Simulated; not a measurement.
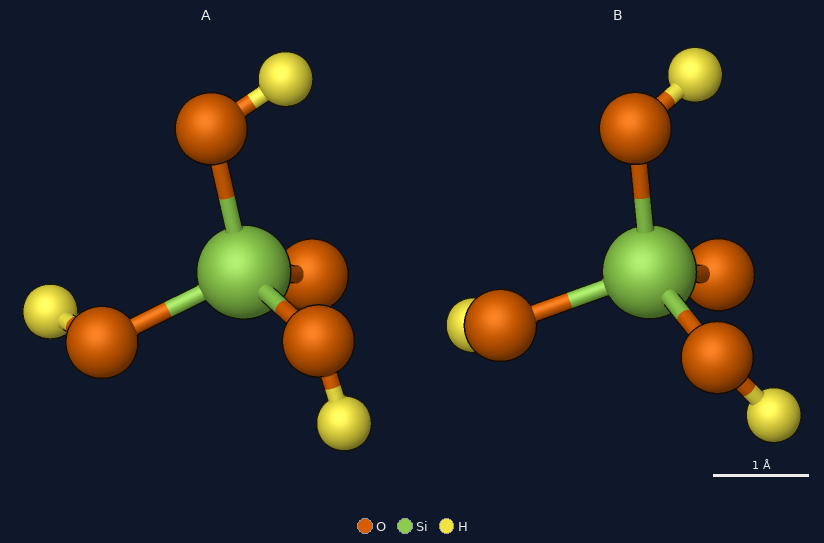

Two geometries of SiH₃O₄ (charge −1), drawn at one scale. One is the start of a relaxation, the other its converged end. A ball-and-stick model, seen at a tilt.

Level of theory: RKS PBE0-D4/def2-TZVPD. (force threshold 0.005 eV/Å; at most 200 steps)

Q: Which of the two is the end point?

A: Structure B is the relaxed one. The energy falls by 2.07 kcal/mol in 9 accepted moves (10 points after the start). Largest force component: 0.46 eV/Å at the start, 0.0013 eV/Å at the end. The line search rejected the trial step at point 2 of the run, counted from 0. The largest moves after the best rigid fit, 0.25 Å, are those of H atoms. Largest moves by element: H 0.25 Å, O 0.24 Å, Si 0.14 Å. Near-neighbour distances that change, for instance: O–Si 1.542 → 1.558 Å, H–O 0.951 → 0.959 Å. Bond angles that change, for instance: Si–O–H 109.6° → 107.0°, Si–O–H 109.5° → 107.0°. Among other motions, groups turn about O–Si by about 35°, O–Si by about 35°, O–Si by about 35°.

Timing: the PBE0-D4/def2-TZVPD relaxation behind this (8 atoms in its input) took 32 s of wall time on 4 threads (processor not recorded). The program was a development build.
